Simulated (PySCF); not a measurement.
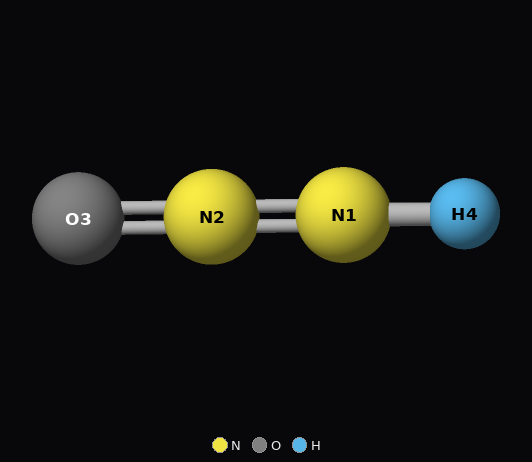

Atoms carry their numbers in the input. State: charge +1, singlet. Computed geometry: PBE0-D3(BJ)/def2-SVP optimisation. No frequency run is at hand to confirm it as a minimum.

Give the bond lengths.

```
 bond  length (Å)   order
N1–N2       1.121  double
N1–H4       1.027  single
N2–O3       1.132  double
```

Timing: the PBE0-D3(BJ)/def2-SVP geometry optimisation behind this (4 atoms in its input) needed 1.7 s of wall time on one thread (processor not recorded).
